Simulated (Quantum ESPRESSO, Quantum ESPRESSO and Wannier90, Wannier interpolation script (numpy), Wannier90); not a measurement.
**1T WSeTe monolayer: intrinsic spin Hall effect**

Aim: the intrinsic spin Hall conductivity of 1T WSeTe monolayer and its change with filling.

Method: PBE, plane waves, spinors with spin–orbit coupling; Wannier interpolation, in Quantum ESPRESSO and Wannier90.

**1. Set-up**

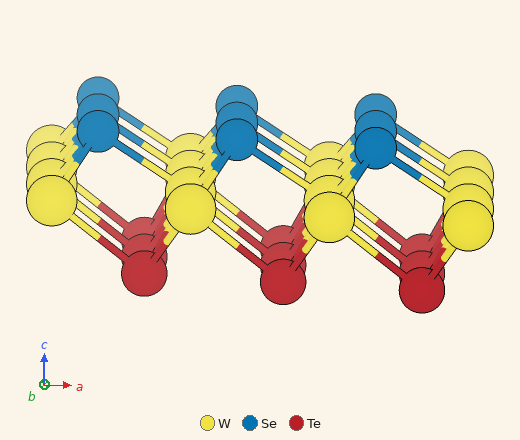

The starting structure, seen nearly edge on (tungsten yellow, selenium blue, tellurium red). 3×3×1 cells are drawn. Some periodic images of atoms are drawn too.

The cell holds 3 atoms: 1 W, 1 Se and 1 Te. Its edges and angles: a = 3.993 Å, b = 3.993 Å, c = 16.350 Å, α = 90.0°, β = 90.0°, γ = 120.0°. own sheet built from covalent radii, 13 A of vacuum; start for a relaxation. Vacuum lies along c.

 

**2. Coarse relaxation**

The built sheet is only a guess, so atoms and in-plane cell are relaxed first, cheaply: no spin–orbit coupling and a coarse mesh. The height of the cell is held.

Input file relax.in:

```
&control
  calculation = 'vc-relax', prefix = 'w', outdir = './tmp', pseudo_dir = './pseudo', forc_conv_thr = 2e-03, etot_conv_thr = 1e-5, nstep = 45
/
&system
  ibrav = 0, nat = 3, ntyp = 3
  ecutwfc = 77
  occupations = 'smearing', smearing = 'fd', degauss = 0.003675
/
&electrons
  conv_thr = 1e-09, mixing_beta = 0.4, electron_maxstep = 100
/
&ions
/
&cell
  cell_dofree = '2Dxy', press_conv_thr = 2.0
/
CELL_PARAMETERS angstrom
 3.9925200000 0.0000000000 0.0000000000
 -1.9962600000 3.4576240000 0.0000000000
 0.0000000000 0.0000000000 16.3500000000
ATOMIC_SPECIES
 W 1.0 W.upf
 Se 1.0 Se.upf
 Te 1.0 Te.upf
ATOMIC_POSITIONS crystal
 W 0.0000000000 0.0000000000 0.5061241400
 Se 0.3333333300 0.6666666700 0.5993653100
 Te 0.6666666700 0.3333333300 0.3945105500
K_POINTS automatic
 5 5 1 0 0 0
```

On the command line:

```
$ OMP_NUM_THREADS=1 mpirun -n 4 pw.x -nk 4 -in relax.in > relax.out
```

The program printed:

```text
[excerpt: banner, timings and solver notes left out]
Program PWSCF v.7.5 starts
     bravais-lattice index     =            0
     lattice parameter (alat)  =       7.5448  a.u.
     unit-cell volume          =    1523.1379 (a.u.)^3
     number of atoms/cell      =            3
     number of atomic types    =            3
     number of electrons       =        46.00
     number of Kohn-Sham states=           28
[...]
Called by electrons:
     Called by c_bands:
     Called by *egterg:
     Called by h_psi:
                                        0.00s GPU  (    1496 calls)
     General routines
     Parallel routines
=------------------------------------------------------------------------------=
   JOB DONE.
=------------------------------------------------------------------------------=
=------------------------------------------------------------------------------=
   JOB DONE.
=------------------------------------------------------------------------------=
[key lines of the parts left out:]
!    total energy              =    -603.91247553 Ry
the Fermi energy is     3.1104 ev
convergence has been achieved in  14 iterations
```

The job ended after 4.7 min (4 MPI ranks of Arm Neoverse V2, shared host; 19 min of CPU time).

Over 15 geometries the lattice constant goes from 3.993 to 3.405 Å and the thickness between the outer atoms from 3.35 to 3.58 Å; the total force ends at 0.017 eV/Å.

**3. Relaxation**

A finer mesh and a tighter force limit finish the relaxation; a new start also renews the basis for the changed cell.

Input file relax.in:

```
&control
  calculation = 'vc-relax', prefix = 'w', outdir = './tmp', pseudo_dir = './pseudo', forc_conv_thr = 4e-04, etot_conv_thr = 1e-5, nstep = 45
/
&system
  ibrav = 0, nat = 3, ntyp = 3
  ecutwfc = 77
  occupations = 'smearing', smearing = 'fd', degauss = 0.003675
/
&electrons
  conv_thr = 1e-09, mixing_beta = 0.4, electron_maxstep = 100
/
&ions
/
&cell
  cell_dofree = '2Dxy', press_conv_thr = 0.5
/
CELL_PARAMETERS angstrom
 3.4051757278 0.0000000000 0.0000000000
 -1.7025878639 2.9489686846 0.0000000000
 0.0000000000 0.0000000000 16.3500000000
ATOMIC_SPECIES
 W 1.0 W.upf
 Se 1.0 Se.upf
 Te 1.0 Te.upf
ATOMIC_POSITIONS crystal
 W -0.0000000000 -0.0000000000 0.5070534671
 Se 0.3333333333 0.6666666667 0.6059175991
 Te 0.6666666667 0.3333333333 0.3870289339
K_POINTS automatic
 8 8 1 0 0 0
```

The program printed:

```text
[excerpt: banner, timings and solver notes left out]
[banner, memory and clock lines left out]
     bravais-lattice index     =            0
     lattice parameter (alat)  =       6.4348  a.u.
     unit-cell volume          =    1107.9599 (a.u.)^3
     number of atoms/cell      =            3
     number of atomic types    =            3
     number of electrons       =        46.00
     number of Kohn-Sham states=           28
[...]
total   stress  (Ry/bohr**3)                   (kbar)     P=       -0.76
  -0.00000228   0.00000000  -0.00000000           -0.34        0.00       -0.00
  -0.00000000  -0.00000228   0.00000000           -0.00       -0.34        0.00
   0.00000000   0.00000000  -0.00001097            0.00        0.00       -1.61
     XML data file, charge density, pseudopotentials, collected wavefunctions
                                        0.00s GPU  (    1131 calls)
                                        0.00s GPU  (    1131 calls)
[key lines of the parts left out:]
!    total energy              =    -603.90989211 Ry
the Fermi energy is     3.2789 ev
convergence has been achieved in  14 iterations
```

The job ended after 2.2 min (4 MPI ranks).

Over 8 geometries the lattice constant goes from 3.405 to 3.391 Å and the thickness between the outer atoms from 3.58 to 3.60 Å; the total force ends at 0.0088 eV/Å.

**4. Self-consistent run**

A spin Hall current needs spin–orbit coupling here, so the states are spinors from the start. The run fixes the density and the energy scale for the windows of the Wannier step.

Input file scf.in:

```
&control
  calculation = 'scf', prefix = 'w', outdir = './tmp', pseudo_dir = './pseudo'
/
&system
  ibrav = 0, nat = 3, ntyp = 3
  ecutwfc = 73
  occupations = 'smearing', smearing = 'fd', degauss = 0.003675
  nbnd = 59
  noncolin = .true., lspinorb = .true.
/
&electrons
  conv_thr = 1e-09, mixing_beta = 0.4, mixing_mode = 'plain', electron_maxstep = 100
/
CELL_PARAMETERS angstrom
 3.39144924 0.00000000 0.00000000
 -1.69572462 2.93708120 0.00000000
 0.00000000 0.00000000 16.35000000
ATOMIC_SPECIES
 W 1.0 W.upf
 Se 1.0 Se.upf
 Te 1.0 Te.upf
ATOMIC_POSITIONS crystal
 W 0.00000000 0.00000000 0.50674962
 Se 0.33333333 0.66666667 0.60686719
 Te 0.66666667 0.33333333 0.38638319
K_POINTS automatic
 7 7 1 0 0 0
```

On the command line:

```
$ OMP_NUM_THREADS=1 mpirun -n 4 pw.x -nk 4 -in scf.in > scf.out
```

The program printed:

```text
[excerpt: banner, timings and solver notes left out]
[banner, memory and clock lines left out]
     bravais-lattice index     =            0
     lattice parameter (alat)  =       6.4089  a.u.
     unit-cell volume          =    1099.0454 (a.u.)^3
     number of atoms/cell      =            3
     number of atomic types    =            3
     number of electrons       =        46.00
     number of Kohn-Sham states=           59
     kinetic-energy cutoff     =      73.0000  Ry
     charge density cutoff     =     292.0000  Ry
     scf convergence threshold =      1.0E-09
     mixing beta               =       0.4000
     number of iterations used =            8  plain     mixing
     Exchange-correlation= PBE
                           (   1   4   3   4   0   0   0)
     Non magnetic calculation with spin-orbit
     celldm(1)=   6.408910  celldm(2)=   0.000000  celldm(3)=   0.000000
     celldm(4)=   0.000000  celldm(5)=   0.000000  celldm(6)=   0.000000
     crystal axes: (cart. coord. in units of alat)
               a(1) = (   1.000000   0.000000   0.000000 )
               a(2) = (  -0.500000   0.866025   0.000000 )
               a(3) = (   0.000000   0.000000   4.820948 )
     reciprocal axes: (cart. coord. in units 2 pi/alat)
               b(1) = (  1.000000  0.577350 -0.000000 )
               b(2) = (  0.000000  1.154701  0.000000 )
               b(3) = (  0.000000 -0.000000  0.207428 )
     PseudoPot. # 1 for W  read from file:
     ./pseudo/W.upf
     Pseudo is Norm-conserving + core correction, Zval = 14.0
     Generated using ONCVPSP code by D. R. Hamann
     PseudoPot. # 2 for Se read from file:
     ./pseudo/Se.upf
     Pseudo is Norm-conserving + core correction, Zval = 16.0
     Generated using ONCVPSP code by D. R. Hamann
     PseudoPot. # 3 for Te read from file:
     ./pseudo/Te.upf
     Pseudo is Norm-conserving + core correction, Zval = 16.0
     Generated using ONCVPSP code by D. R. Hamann
     atomic species   valence    mass     pseudopotential
     W                14.00     1.00000     W ( 1.00)
     Se               16.00     1.00000     Se( 1.00)
     Te               16.00     1.00000     Te( 1.00)
      6 Sym. Ops. (no inversion) found
   Cartesian axes
     site n.     atom                  positions (alat units)
         1        W      tau(   1) = (   0.0000000   0.0000000   2.4430135  )
[... cut ...]
   -44.5727 -44.5720 -44.5560 -44.5551 -42.5642 -42.5601 -34.9828 -34.9811
   -34.9448 -34.9419 -33.5321 -33.5245 -33.5037 -33.4992 -33.4801 -33.4759
   -32.8120 -32.8032 -32.7616 -32.7591 -10.8134 -10.7479  -9.3977  -9.3596
    -2.2631  -2.2163  -1.5069  -1.4712  -0.4786  -0.3425   0.1576   0.3543
     0.6313   0.7477   1.3619   1.6038   2.4787   2.6132   3.5150   3.8889
     4.2661   4.4637   5.6686   5.7146   6.1422   6.3004   7.6397   7.6618
     8.5119   8.5288   9.0728
          k = 0.1429 0.4124 0.0000 ( 11537 PWs)   bands (ev):
   -71.1436 -71.1436 -45.4823 -45.4822 -45.4529 -45.4528 -44.5947 -44.5938
   -44.5735 -44.5720 -44.5555 -44.5547 -42.5750 -42.5714 -34.9801 -34.9765
   -34.9458 -34.9436 -33.5273 -33.5202 -33.5081 -33.4980 -33.4802 -33.4727
   -32.8609 -32.8523 -32.7629 -32.7584 -10.2480 -10.1811  -8.5389  -8.4943
    -2.4762  -2.4516  -1.9521  -1.8733  -1.0860  -1.0367  -0.5757  -0.4904
     0.2019   0.2631   0.6537   0.7331   2.6268   2.7674   3.5980   3.7936
     4.8537   4.9536   5.3846   5.5111   6.6612   6.8189   8.1168   8.1647
     8.8653   8.8836   9.4293
          k = 0.1429 0.5774 0.0000 ( 11606 PWs)   bands (ev):
   -71.1425 -71.1425 -45.4825 -45.4823 -45.4531 -45.4530 -44.5945 -44.5939
   -44.5741 -44.5722 -44.5555 -44.5551 -42.5794 -42.5769 -34.9789 -34.9745
   -34.9456 -34.9451 -33.5248 -33.5189 -33.5098 -33.4974 -33.4806 -33.4712
   -32.8832 -32.8751 -32.7617 -32.7578  -9.9759  -9.9293  -7.9181  -7.8866
    -3.4527  -3.4430  -2.1748  -2.1202  -0.9886  -0.9524  -0.6040  -0.4837
    -0.0180   0.1150   0.4725   0.5053   2.5603   2.5936   4.3200   4.5021
     4.7115   4.9424   5.7393   5.8354   6.2464   6.3406   8.1351   8.1620
     8.3416   8.4132  10.1255
          k = 0.2857 0.4949 0.0000 ( 11551 PWs)   bands (ev):
   -71.1422 -71.1422 -45.4821 -45.4819 -45.4529 -45.4528 -44.5942 -44.5933
   -44.5745 -44.5718 -44.5553 -44.5548 -42.5812 -42.5775 -34.9792 -34.9729
   -34.9462 -34.9452 -33.5243 -33.5162 -33.5132 -33.4938 -33.4849 -33.4702
   -32.8793 -32.8664 -32.7747 -32.7682  -9.9180  -9.8475  -7.8407  -7.7911
    -2.7516  -2.7131  -2.0935  -2.0157  -1.4893  -1.4204  -0.8168  -0.7698
    -0.4284  -0.4124  -0.0365  -0.0066   3.1851   3.2394   3.5453   3.6752
     4.6309   4.7639   5.5509   5.7494   6.8027   6.8859   7.5049   7.5868
     9.4332   9.4897   9.8164
     the Fermi energy is     3.3666 ev
!    total energy              =    -604.06016210 Ry
     estimated scf accuracy    <          4.6E-10 Ry
     smearing contrib. (-TS)   =      -0.00037566 Ry
     internal energy E=F+TS    =    -604.05978644 Ry
     The total energy is F=E-TS. E is the sum of the following terms:
     one-electron contribution =   -1927.64685779 Ry
     hartree contribution      =     963.59290780 Ry
     xc contribution           =    -130.89239695 Ry
     ewald contribution        =     490.88656050 Ry
     convergence has been achieved in  11 iterations
     XML data file, charge density, pseudopotentials, collected wavefunctions
                                        0.00s GPU  (     123 calls)
                                        0.00s GPU  (     123 calls)
```

The job ended after 57 s (4 MPI ranks).

This step gave:

```yaml
fermi_energy: 3.367 eV
```

The run, held to time reversal, converged; its Fermi energy lies at 3.37 eV on this program's zero.

**5. Reference path**

A path that lies mostly off the mesh serves as the test of the interpolation.

Input file bands.in:

```
&control
  calculation = 'bands', prefix = 'w', outdir = './tmp', pseudo_dir = './pseudo', verbosity = 'low'
/
&system
  ibrav = 0, nat = 3, ntyp = 3
  ecutwfc = 73
  occupations = 'smearing', smearing = 'fd', degauss = 0.003675
  nbnd = 59
  noncolin = .true., lspinorb = .true.
/
&electrons
  conv_thr = 1e-09, mixing_beta = 0.4, mixing_mode = 'plain', electron_maxstep = 100, diago_full_acc = .true.
/
CELL_PARAMETERS angstrom
 3.39144924 0.00000000 0.00000000
 -1.69572462 2.93708120 0.00000000
 0.00000000 0.00000000 16.35000000
ATOMIC_SPECIES
 W 1.0 W.upf
 Se 1.0 Se.upf
 Te 1.0 Te.upf
ATOMIC_POSITIONS crystal
 W 0.00000000 0.00000000 0.50674962
 Se 0.33333333 0.66666667 0.60686719
 Te 0.66666667 0.33333333 0.38638319
K_POINTS crystal_b
4
 0.00000000 0.00000000 0.00000000 10
 0.50000000 0.00000000 0.00000000 10
 0.33333333 0.33333333 0.00000000 10
 0.00000000 0.00000000 0.00000000 10
```

On the command line:

```
$ OMP_NUM_THREADS=1 mpirun -n 4 pw.x -nk 4 -in bands.in > bands.out
```

The program printed:

```text
[excerpt: banner, timings and solver notes left out]
[banner, memory and clock lines left out]
     bravais-lattice index     =            0
     lattice parameter (alat)  =       6.4089  a.u.
     unit-cell volume          =    1099.0454 (a.u.)^3
     number of atoms/cell      =            3
     number of atomic types    =            3
     number of electrons       =        46.00
     number of Kohn-Sham states=           59
     kinetic-energy cutoff     =      73.0000  Ry
     charge density cutoff     =     292.0000  Ry
     Exchange-correlation= PBE
[...]
-44.5715 -44.5715 -44.5557 -44.5557 -42.5479 -42.5479 -34.9865 -34.9865
   -34.9416 -34.9416 -33.5345 -33.5345 -33.4985 -33.4985 -33.4800 -33.4800
   -32.7774 -32.7774 -32.7254 -32.7254 -11.4674 -11.4674 -10.0706 -10.0706
    -3.2974  -3.2974  -0.1125  -0.1125   0.2084   0.2084   0.2728   0.2728
     2.1758   2.1758   2.7655   2.7655   2.8272   2.8272   3.9852   3.9852
     4.5550   4.5550   6.4519   6.4519   6.7598   6.7598   7.2601   7.2601
     7.3383   7.3383   7.9391
     XML data file, pseudopotentials, collected wavefunctions
                                        0.00s GPU  (     704 calls)
                                        0.00s GPU  (     704 calls)
```

Wall time 3.3 min (4 MPI ranks); 13 min of CPU time.

**6. Non-self-consistent run**

This interface needs every point of a uniform mesh, without symmetry, and many empty states for the outer window.

Input file nscf.in:

```
&control
  calculation = 'nscf', prefix = 'w', outdir = './tmp', pseudo_dir = './pseudo', verbosity = 'low'
/
&system
  ibrav = 0, nat = 3, ntyp = 3
  ecutwfc = 73
  occupations = 'smearing', smearing = 'fd', degauss = 0.003675
  nbnd = 122
  noncolin = .true., lspinorb = .true.
  nosym = .true., noinv = .true.
/
&electrons
  conv_thr = 1e-09, mixing_beta = 0.4, mixing_mode = 'plain', electron_maxstep = 100, diago_full_acc = .true.
/
CELL_PARAMETERS angstrom
 3.39144924 0.00000000 0.00000000
 -1.69572462 2.93708120 0.00000000
 0.00000000 0.00000000 16.35000000
ATOMIC_SPECIES
 W 1.0 W.upf
 Se 1.0 Se.upf
 Te 1.0 Te.upf
ATOMIC_POSITIONS crystal
 W 0.00000000 0.00000000 0.50674962
 Se 0.33333333 0.66666667 0.60686719
 Te 0.66666667 0.33333333 0.38638319
K_POINTS crystal
25
 0.0000000000 0.0000000000 0.0000000000 0.04000000
 0.0000000000 0.2000000000 0.0000000000 0.04000000
 0.0000000000 0.4000000000 0.0000000000 0.04000000
 ... (the rest of the uniform mesh)
```

On the command line:

```
$ OMP_NUM_THREADS=1 mpirun -n 4 pw.x -nk 4 -in nscf.in > nscf.out
```

The program printed:

```text
[excerpt: banner, timings and solver notes left out]
[banner, memory and clock lines left out]
     bravais-lattice index     =            0
     lattice parameter (alat)  =       6.4089  a.u.
     unit-cell volume          =    1099.0454 (a.u.)^3
     number of atoms/cell      =            3
     number of atomic types    =            3
     number of electrons       =        46.00
     number of Kohn-Sham states=          122
     kinetic-energy cutoff     =      73.0000  Ry
     charge density cutoff     =     292.0000  Ry
[...]
17.1832  17.1899  17.3713  17.4029  17.7129  17.7333  18.1238  18.1273
    19.1402  19.1448  19.5932  19.6258  19.8488  19.8764  20.3664  20.4084
    20.6719  20.7092  20.9003  20.9404  21.3175  21.3655  21.6641  21.6707
    22.6310  22.6866  22.8745  22.8889  23.0884  23.1257  23.4823  23.5541
    24.0882  24.1747
     the Fermi energy is     3.1214 ev
     (compare with:     3.3666 eV, computed in scf)
     XML data file, pseudopotentials, collected wavefunctions
                                        0.00s GPU  (     486 calls)
                                        0.00s GPU  (     486 calls)
```

Wall time 8.5 min (4 MPI ranks).

**7. The interface to Wannier90**

Overlaps between neighbouring points give spreads and the position operator; the spin matrices serve the spin current.

Input file pw2wan.in:

```
&inputpp
  outdir = './tmp', prefix = 'w', seedname = 'w'
  write_mmn = .true., write_amn = .true., write_spn = .true., spn_formatted = .true.
/
```

On the command line:

```
$ OMP_NUM_THREADS=1 mpirun -n 4 pw2wannier90.x -in pw2wan.in > pw2wannier90.out
```

The program printed:

```text
[excerpt: banner, timings and solver notes left out]
[banner, memory and clock lines left out]
     Reading nscf_save data
     ./tmp/w.save/
     IMPORTANT: XC functional enforced from input :
     Exchange-correlation= PBE
                           (   1   4   3   4   0   0   0)
     Any further DFT definition will be discarded
     Please, verify this is what you really want
     Reading collected, re-writing distributed wavefunctions
      Spin CASE ( non-collinear )
  Wannier mode is: standalone
  -----------------
  *** Reading nnkp
  -----------------
[...]
0.000000    0.000000    2.443015  2  1  1    1.000000
[... cut ...]
  *** Compute  A projections
  Number of local k points =       25
  AMN calculated
  ---------------
  *** Compute  M
  ---------------
  Number of local k points =       25
  MMN calculated
  ------------------
  *** Compute  Spin
  ------------------
  Number of local k points =       25
  SPIN calculated
  *** Orbital terms are not computed
  *** SHC terms are not computed
  ----------------
  *** Write bands
  ----------------
  *** Plot info is not printed
  *** Parity info is not printed
  ------------
  *** Stop pp
  ------------
     Internal routines:
     Internal routines:
```

Wall time 43 s (4 MPI ranks).

(Part 1 of 2 ends here.)

[Logs and program files are shortened in this print: banners, set-up blocks, solver, clock and traceback lines can be left out without a mark of their own.]

[Logs are printed without paths, hosts, clocks, repeated set-up lines and the standing remarks that a program may print on its own settings, such as how far it seeks lower states.]

[Hosts, paths, dates, database ids (printed as entryN), source tags and the programs' standing remarks are cut or masked in the printed files.]

[Where a cell is said to come from a database of computed structures, the database is the Materials Project.]

[Lattice constants of own cells that a recipe calls measured were typed without a cited source.]
